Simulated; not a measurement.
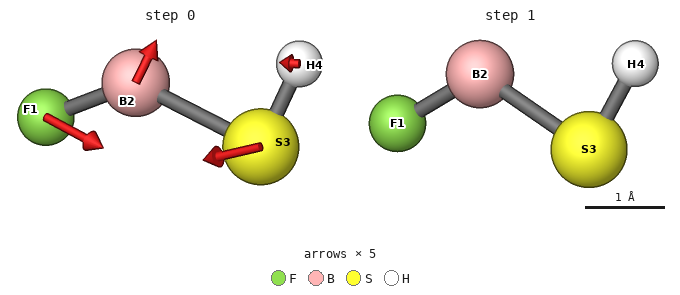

The structure of BHSF (multiplicity 2) before (left) and after (right) a relaxation, at one scale. The red arrows give the displacements, magnified 5 times.

A ball-and-stick model, seen at a tilt.

These are results of UKS PBE-QIDH/def2-TZVPD, not measurements.

Input
```yaml
crystal:
  periodic: [false, false, false]
  atoms:
    - {symbol: F, position_ang: [0.875176, -0.520128, 1.923591]}
    - {symbol: B, position_ang: [0.478824, 0.032581, 0.685886]}
    - {symbol: S, position_ang: [-0.773311, -0.427934, -0.861094]}
    - {symbol: H, position_ang: [-0.567252, 0.604531, -1.390875]}
basis:
  gaussian: {orbitals: def2-TZVPD, fitting: {mean_field: cc-pVTZ-jkfit}}
magnetization: {spin_polarized: true, initial_magnetization: 1}
hamiltonian: {xc: {name: PBE-QIDH}}
relax: {f_tol: 0.0001, max_steps: 2}
```

Run as
```bash
dft run in.yaml --threads 2 --pin off --events-out ev --progress --plain --max-ram 22528MiB --backend cpu
```

What changed between the two?

Answer. The relaxation stopped without meeting its thresholds, so the last structure isn't shown to be converged. The input was poor on purpose: steps. Over 1 geometry step the energy falls by 26.0 kcal/mol. Largest force component: 5.9 eV/Å at the start, 2.6 eV/Å at the end. F1 moves most after the best rigid fit: 0.20 Å. Largest moves by element: F 0.20 Å, S 0.18 Å, B 0.12 Å, H 0.06 Å. Some distances before and after: B2–S3 2.043 → 1.906 Å, S3–H4 1.179 → 1.268 Å, F1–B2 1.412 → 1.365 Å. Among the angles between lasting bonds that change: F1–B2–S3 138.4° → 122.2°, B2–S3–H4 92.0° → 89.5°.

Time and hardware: the run behind this (4 atoms in its input) lasted 10 s of wall time on 2 threads of AMD EPYC 7R13. The host was shared with other jobs. The program was a development build.
